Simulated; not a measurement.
GaH4OCl: several calculations on one system

### Relaxation

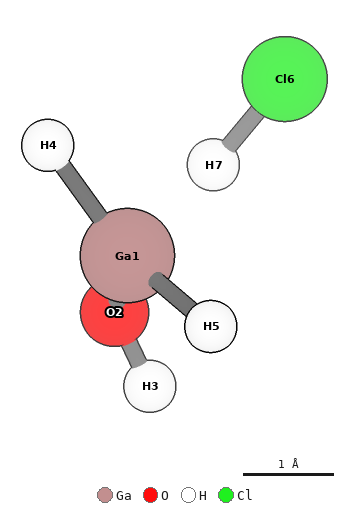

This is the input geometry for a relaxation of GaH4OCl. The picture is a ball-and-stick view, seen from a free direction.

The run was meant to prepare an end point of a later path (reaction) calculation, from a guessed geometry; whether the relaxed structure still is that end point isn't judged here.

Theory: RHF/def2-SVP.

Input file:
```yaml
crystal:
  periodic: [false, false, false]
  atoms:
    - { symbol: Ga, position_ang: [-0.086356, -0.240564, -0.008204] }
    - { symbol: O, position_ang: [-0.121111, -0.23149, 1.784155] }
    - { symbol: H, position_ang: [-0.918635, -0.46427, 2.233375] }
    - { symbol: H, position_ang: [1.327778, -0.094954, -0.647252] }
    - { symbol: H, position_ang: [-1.45573, -0.47562, -0.735471] }
    - { symbol: Cl, position_ang: [0.237713, 2.971997, 1.178177] }
    - { symbol: H, position_ang: [0.280542, 1.928201, 1.992119] }
basis:
  gaussian: { orbitals: def2-SVP }
hamiltonian:
  xc: hf
relax:
  f_tol: 0.03
  max_steps: 50
```

Launched with:
```bash
dft run input.yaml --threads 1 --pin off --max-ram 2048MiB --backend cpu --events-out ev --progress --plain --runs-dir out
```

Where does the relaxation end?

Answer. Over 22 accepted moves (24 points after the start) the energy falls by 0.071 eV. The largest force component goes from 1.1 to 0.024 eV/Å. The line search rejected the trial steps at points 2, 13 of the run, counted from 0. The forces were under the threshold at step 7 (counted from 0), but the run went on from there. The largest move after the best rigid fit is that of H5, 1.44 Å. Largest moves by element: H 1.44 Å, Cl 1.23 Å, O 0.81 Å, Ga 0.31 Å. Near-neighbour distances that change, for instance: Ga1–Cl6 3.440 → 4.446 Å, Cl6–H7 1.324 → 1.288 Å.

Step by step:

```json
{"step": "0", "E − E(0), eV": "0.0000", "largest force component, eV/Å": "1.0601", "note": ""}
{"step": "1", "E − E(0), eV": "-0.0217", "largest force component, eV/Å": "0.6822", "note": ""}
{"step": "2", "E − E(0), eV": "-0.0195", "largest force component, eV/Å": "0.8510", "note": "rejected"}
{"step": "3", "E − E(0), eV": "-0.0284", "largest force component, eV/Å": "0.6098", "note": ""}
{"step": "4", "E − E(0), eV": "-0.0393", "largest force component, eV/Å": "0.1669", "note": ""}
{"step": "5", "E − E(0), eV": "-0.0415", "largest force component, eV/Å": "0.1174", "note": ""}
{"step": "6", "E − E(0), eV": "-0.0417", "largest force component, eV/Å": "0.0888", "note": ""}
{"step": "7", "E − E(0), eV": "-0.0440", "largest force component, eV/Å": "0.0205", "note": ""}
{"step": "8", "E − E(0), eV": "-0.0444", "largest force component, eV/Å": "0.3561", "note": ""}
{"step": "9", "E − E(0), eV": "-0.0473", "largest force component, eV/Å": "0.1248", "note": ""}
{"step": "10", "E − E(0), eV": "-0.0512", "largest force component, eV/Å": "0.0384", "note": ""}
{"step": "11", "E − E(0), eV": "-0.0534", "largest force component, eV/Å": "0.3454", "note": ""}
{"step": "12", "E − E(0), eV": "-0.0567", "largest force component, eV/Å": "0.2476", "note": ""}
{"step": "13", "E − E(0), eV": "-0.0487", "largest force component, eV/Å": "0.3154", "note": "rejected"}
{"step": "14", "E − E(0), eV": "-0.0613", "largest force component, eV/Å": "0.0755", "note": ""}
{"step": "15", "E − E(0), eV": "-0.0630", "largest force component, eV/Å": "0.0374", "note": ""}
{"step": "16", "E − E(0), eV": "-0.0656", "largest force component, eV/Å": "0.1369", "note": ""}
{"step": "17", "E − E(0), eV": "-0.0666", "largest force component, eV/Å": "0.1694", "note": ""}
{"step": "18", "E − E(0), eV": "-0.0679", "largest force component, eV/Å": "0.1538", "note": ""}
{"step": "19", "E − E(0), eV": "-0.0686", "largest force component, eV/Å": "0.0810", "note": ""}
{"step": "20", "E − E(0), eV": "-0.0692", "largest force component, eV/Å": "0.0483", "note": ""}
{"step": "21", "E − E(0), eV": "-0.0701", "largest force component, eV/Å": "0.0586", "note": ""}
{"step": "22", "E − E(0), eV": "-0.0704", "largest force component, eV/Å": "0.0365", "note": ""}
{"step": "23", "E − E(0), eV": "-0.0706", "largest force component, eV/Å": "0.0338", "note": ""}
{"step": "24", "E − E(0), eV": "-0.0707", "largest force component, eV/Å": "0.0239", "note": ""}
```

Final geometry:

```xyz
7

Ga   -0.1740   -0.4826   -0.1791
O    -0.5030    0.3558    1.3711
H    -1.1306   -0.0051    1.9781
H     0.8851    0.2158   -1.0825
H    -0.9742   -1.8018   -0.4508
Cl    0.8746    3.1113    2.2195
H     0.2862    1.9999    1.9406
```

After the run, drawn alike:

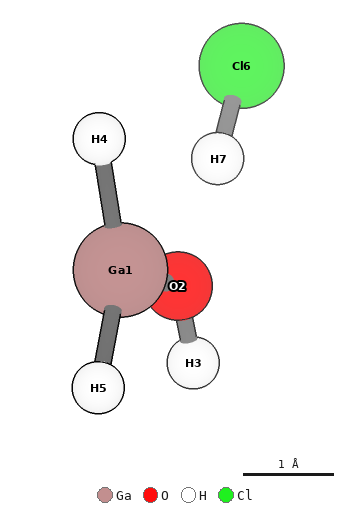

Limits of the set-up: the start holds two separate molecules, 2.2 Å apart at their closest, whose relative position is a soft coordinate and is computed without a dispersion correction; Hartree-Fock leaves out electron correlation.

### Relaxation

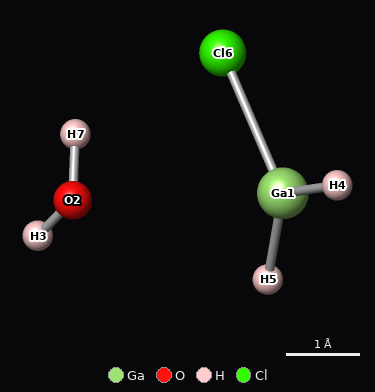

GaH4OCl, before the relaxation. A ball-and-stick model, seen face on.

The run was meant to prepare an end point of a later path (reaction) calculation, from a guessed geometry; whether the relaxed structure still is that end point isn't judged here.

Level of theory: RHF/def2-SVP.

Input file:
```yaml
crystal:
  periodic: [false, false, false]
  atoms:
    - { symbol: Ga, position_ang: [0.07565, 0.453174, -0.511234] }
    - { symbol: O, position_ang: [-0.08212, -0.060048, 2.414594] }
    - { symbol: H, position_ang: [-0.985129, -0.186916, 2.670102] }
    - { symbol: H, position_ang: [1.471403, -0.076926, -0.933283] }
    - { symbol: H, position_ang: [-1.357687, -0.120288, -0.690236] }
    - { symbol: Cl, position_ang: [0.095661, 2.48274, 0.407591] }
    - { symbol: H, position_ang: [0.046422, 0.901564, 2.439366] }
basis:
  gaussian: { orbitals: def2-SVP }
hamiltonian:
  xc: hf
relax:
  f_tol: 0.03
  max_steps: 50
```

Run as
```bash
dft run input.yaml --threads 1 --pin off --max-ram 2048MiB --backend cpu --events-out ev --progress --plain --runs-dir out
```

### Where does the relaxation end?

O2 moves most after the best rigid fit: 0.45 Å. Largest moves by element: O 0.45 Å, H 0.40 Å, Ga 0.37 Å, Cl 0.22 Å. Among the contacts that change: Ga1–O2 2.975 → 2.171 Å, O2–H7 0.970 → 0.951 Å, Ga1–H5 1.554 → 1.570 Å, Ga1–H4 1.552 → 1.564 Å. New bonds form, among them: Ga1–O2 (2.97 → 2.17 Å). Among the angles between lasting bonds that change: H4–Ga1–H5 132.2° → 126.6°, H3–O2–H7 104.6° → 107.6°. After 6 geometry steps the energy has fallen by 40.1 kJ/mol. Largest force component: 1.2 eV/Å at the start, 0.024 eV/Å at the end. The run took 14 s on 1 thread of Arm Neoverse V2, with other jobs on the host, peak memory 0.16 GiB.

History of the run:

```json
{"step": "0", "E − E(0), kJ/mol": "0.00", "largest force component, eV/Å": "1.2328"}
{"step": "1", "E − E(0), kJ/mol": "-7.95", "largest force component, eV/Å": "1.7336"}
{"step": "2", "E − E(0), kJ/mol": "-27.21", "largest force component, eV/Å": "1.5505"}
{"step": "3", "E − E(0), kJ/mol": "-36.70", "largest force component, eV/Å": "1.2928"}
{"step": "4", "E − E(0), kJ/mol": "-39.79", "largest force component, eV/Å": "0.3441"}
{"step": "5", "E − E(0), kJ/mol": "-40.10", "largest force component, eV/Å": "0.0558"}
{"step": "6", "E − E(0), kJ/mol": "-40.13", "largest force component, eV/Å": "0.0238"}
```

The structure at the end:

```xyz
7

Ga    0.0124    0.4570   -0.1493
O    -0.0565    0.0499    1.9824
H    -0.8310   -0.3636    2.3404
H     1.3828   -0.1756   -0.5580
H    -1.4145   -0.0798   -0.5248
Cl    0.0942    2.6388    0.2548
H     0.0767    0.8666    2.4514
```

After the run, drawn alike:

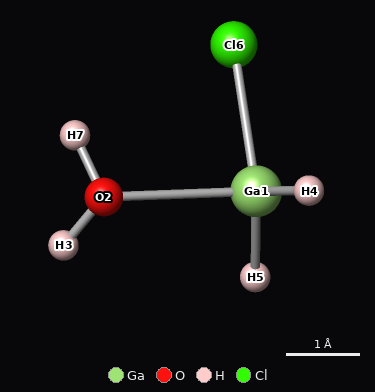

Limits of the set-up: the start holds two separate molecules, 2.6 Å apart at their closest, whose relative position is a soft coordinate and is computed without a dispersion correction; Hartree-Fock leaves out electron correlation.

### Path

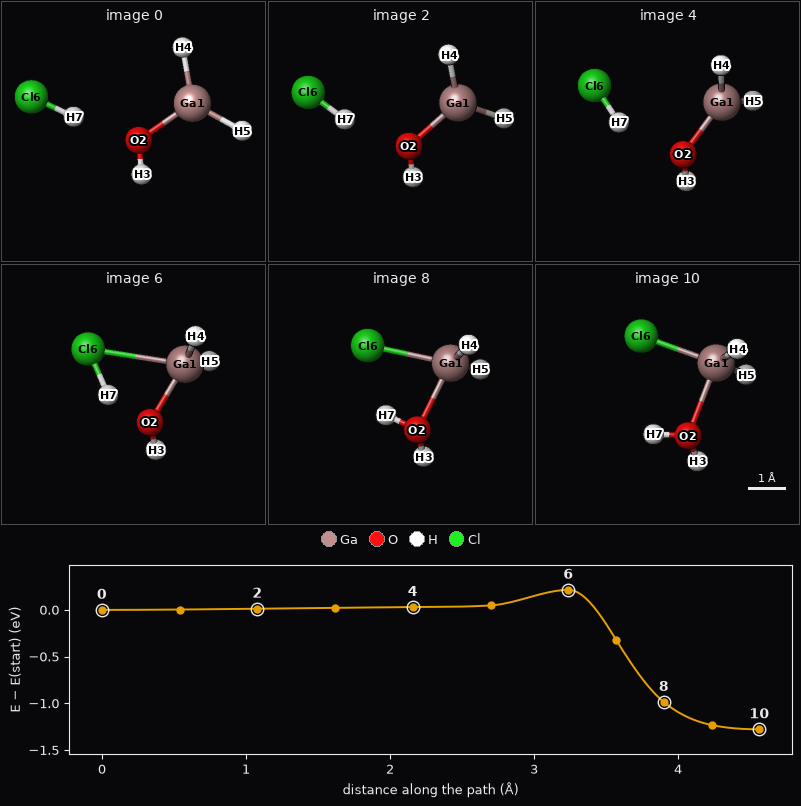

A search for the minimum-energy path of GaH4OCl by the nudged elastic band. Images are numbered from 0 (start) to 10 (end). Style: ball-and-stick. Shown face on.

Computed with RHF/def2-SVP. Run with 9 movable images; climbing image; force threshold 0.05 eV/Å; iteration limit 60; starting path through a guess of the saddle point.

Q: Describe the mechanism and the energy profile.

A: Breaking: Cl6–H7 (1.29 → 1.42 at the top → 2.82 Å). Forming: Ga1–Cl6 (4.45 → 2.72 at the top → 2.22 Å), O2–H7 (1.91 → 1.41 at the top → 0.95 Å). Forward barrier 0.21 eV, backward barrier 1.49 eV, with image 6 at the top; the reaction energy is −1.28 eV. The band is converged. At the top, the vibrational analysis gives one imaginary mode (841i cm⁻¹), as a transition state must have.

Limits of the set-up: Hartree-Fock leaves out electron correlation.

The run took 4.6 min on 1 thread of Arm Neoverse V2 (shared host), peak memory 0.16 GiB.
